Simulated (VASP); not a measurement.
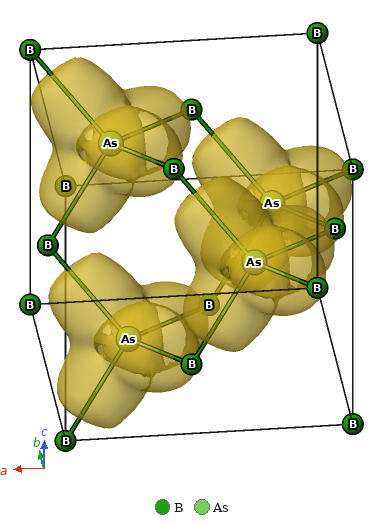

The picture shows: BAs. Isosurface of the ELF at 0.7 (yellow), seen at an oblique angle. Only the valence region is drawn (cores and ρ < 0.01 e/Å³ removed). Sticks mark near contacts.

Space group F-43m.

Level of theory: Kohn-Sham DFT of a periodic cell, PBEsol, VASP PAW PBE potentials, recommended in VASP 6.6.1.

Core electrons are frozen (PAW), and the valence fields are smoothed inside the atomic spheres.

**What do the ELF domains correspond to?**

The surface consists of four regions on As in which the atom's valence shell and bonds are merged, counted in one cell of 8 atoms. Any copies at cell faces, edges or corners count once. Along the contacts the grid gives the following. B–As (2.07 Å): the ELF peaks at about 0.95 between the atoms: a shared electron pair.

**Does the calculation make it a metal, or give it a gap?**

It is gapped, with a Kohn–Sham gap of 1.1 eV on the k-point mesh (the band edges may lie off the mesh, which would make the gap smaller).

Cost: the PBEsol single point behind this (2 atoms in its input) took 10 s of wall time on one MPI rank of Intel Xeon 6975P-C (Granite Rapids). The command was `mpirun -np 1 vasp_std > vasp.out`. The host was shared with other jobs, which can slow a run.
